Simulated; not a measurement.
A series of calculations on C₂H₆OSSi

Part 1: Relaxation

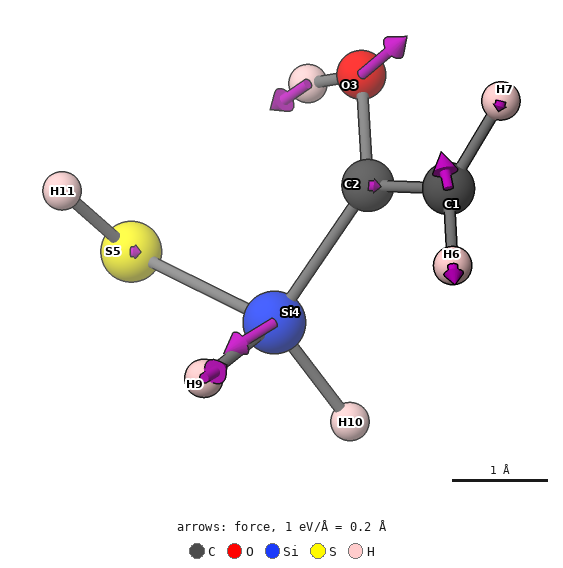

Starting geometry of C$_{2}$H$_{6}$OSSi with the computed forces as purple arrows. Style: ball-and-stick. Shown from a free direction.

The run was meant to prepare an end point of a later path (torsion) calculation, from a guessed geometry; whether the relaxed structure still is that end point isn't judged here.

Computed with RKS PBE0-D4/STO-3G.

Input file:
```yaml
crystal:
  periodic: [false, false, false]
  atoms:
    - { symbol: C, position_ang: [0.3736, 0.2121, 1.8696] }
    - { symbol: C, position_ang: [0.4049, 0.2913, 0.5205] }
    - { symbol: O, position_ang: [1.1099, 1.3359, -0.0601] }
    - { symbol: Si, position_ang: [-0.3395, -0.9647, -0.5886] }
    - { symbol: S, position_ang: [-0.4313, -0.0929, -2.5613] }
    - { symbol: H, position_ang: [-0.2227, -0.4935, 2.3961] }
    - { symbol: H, position_ang: [0.8471, 1.0201, 2.4595] }
    - { symbol: H, position_ang: [1.1588, 1.2669, -1.0268] }
    - { symbol: H, position_ang: [-1.8089, -1.2136, -0.1216] }
    - { symbol: H, position_ang: [0.3813, -2.2263, -0.6074] }
    - { symbol: H, position_ang: [-1.408, 0.8075, -2.2594] }
basis:
  gaussian: { orbitals: STO-3G }
hamiltonian:
  xc: pbe0
  dispersion: d4
relax:
  f_tol: 0.015
  max_steps: 40
```

Run as
```bash
dft run input.yaml --threads 1 --pin off --max-ram 2048MiB --backend cpu --events-out ev --progress --plain --runs-dir out
```

> Is this structure relaxed? If not, where do the atoms go?

It isn't relaxed: the largest force vector, on O3, is 3.99 eV/Å. The final displacements have little in common with the starting forces (cosine between the two patterns 0.21). Over 12 geometry steps the energy falls by 56.8 kJ/mol. Largest force component: 3.5 eV/Å at the start, 0.0094 eV/Å at the end. The largest move after the best rigid fit is that of H8, 0.38 Å. Largest moves by element: H 0.38 Å, S 0.31 Å, O 0.12 Å, Si 0.10 Å, C 0.07 Å. Among the contacts that change: S5–H8 2.595 → 2.034 Å, Si4–H9 1.562 → 1.446 Å, O3–H8 0.970 → 1.044 Å, C2–Si4 1.834 → 1.885 Å. Among the angles between lasting bonds that change: C2–O3–H8 112.9° → 101.8°, C2–Si4–S5 107.1° → 100.2°, C2–Si4–H9 108.1° → 113.3°.

Limits of the set-up: STO-3G is a minimal basis, so the numbers are rough.

Part 2: Relaxation

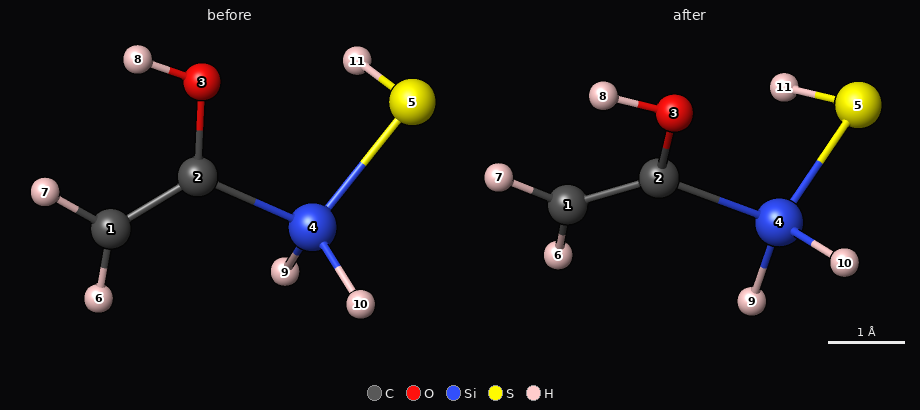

The structure of C2H6OSSi before (left) and after (right) a relaxation, at one scale.

The picture is a ball-and-stick view, seen at a tilt.

The run was meant to prepare an end point of a later path (torsion) calculation, from a guessed geometry; whether the relaxed structure still is that end point isn't judged here.

All numbers below come from an electronic-structure code, RKS PBE0-D4/STO-3G. (no spin polarisation; force threshold 0.015 eV/Å; at most 40 steps)

What changed between the two?

The largest move after the best rigid fit is that of H6, 0.95 Å. Largest moves by element: H 0.95 Å, O 0.80 Å, S 0.55 Å, C 0.51 Å, Si 0.16 Å. Some distances before and after: Si4–H9 1.562 → 1.447 Å, O3–H8 0.970 → 1.020 Å, C2–Si4 1.834 → 1.877 Å, Si4–S5 2.159 → 2.119 Å. Among the angles between lasting bonds that change: C2–O3–H8 112.9° → 103.6°, C2–Si4–S5 107.1° → 112.5°, C1–C2–O3 118.3° → 123.3°. Among other motions, groups turn about C2–Si4 by about 55°. Over 23 geometry steps the energy falls by 53.0 kJ/mol. Largest force component: 4.2 eV/Å at the start, 0.011 eV/Å at the end. The run took 36 s on 1 thread of Intel(R) Xeon(R) 6975P-C (Granite Rapids), with other jobs on the host, peak memory 0.16 GiB.

Limits of the set-up: STO-3G is a minimal basis, so the numbers are rough.

Part 3: Path

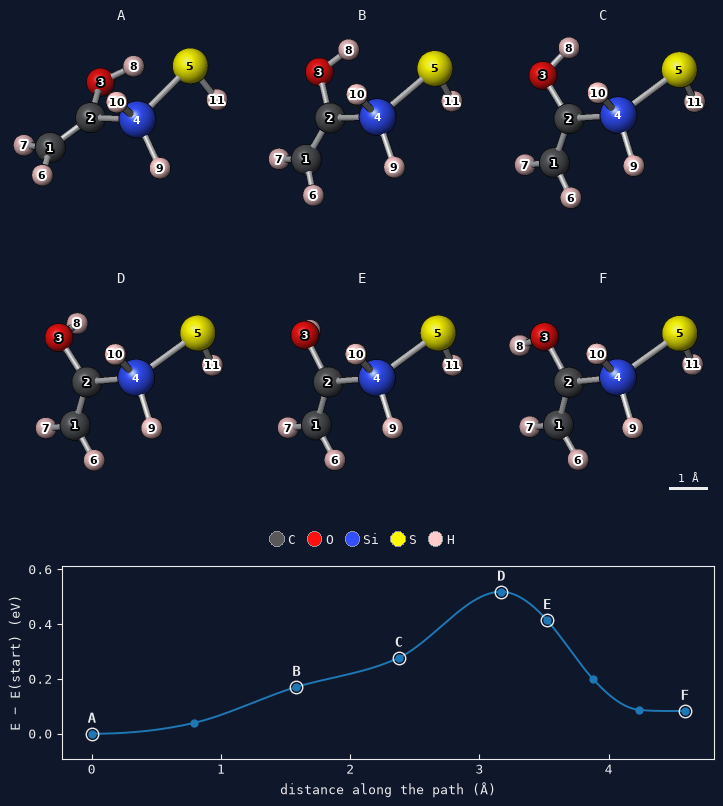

NEB run on C$_{2}$H$_{6}$OSSi. Images are numbered from 0 (start) to 8 (end). Frames A to F are images 0, 2, 3, 4, 5, 8. A ball-and-stick model, seen from a free direction.

Level of theory: RKS PBE0-D4/STO-3G. Settings: 7 movable images; climbing image; force threshold 0.05 eV/Å; iteration limit 60; starting path by image-dependent pair potential.

> Describe the mechanism and the energy profile.

The motion is a rotation about the C2–O3 bond by about 180°, with a turn of about 65° about C2–Si4. No bond forms or breaks between the ends. Among the angles between lasting bonds that change up to the highest image: C2–Si4–S5 100.2° → 112.1°, C2–Si4–H9 113.3° → 107.4°. Forward barrier 0.52 eV, backward barrier 0.44 eV, with image 4 at the top; the reaction energy is +0.08 eV. The band converged in 16 iterations. The largest component of the band force went from 2 to 0.034 eV/Å. The climbing image converged on the top of the path. Its vibrational analysis gives one imaginary mode (505i cm⁻¹), as a transition state must have.

Limits of the set-up: STO-3G is a minimal basis, so the numbers are rough.

The run took 2.4 min on 1 thread of Intel(R) Xeon(R) 6975P-C (Granite Rapids), with other jobs on the host, peak memory 0.12 GiB.
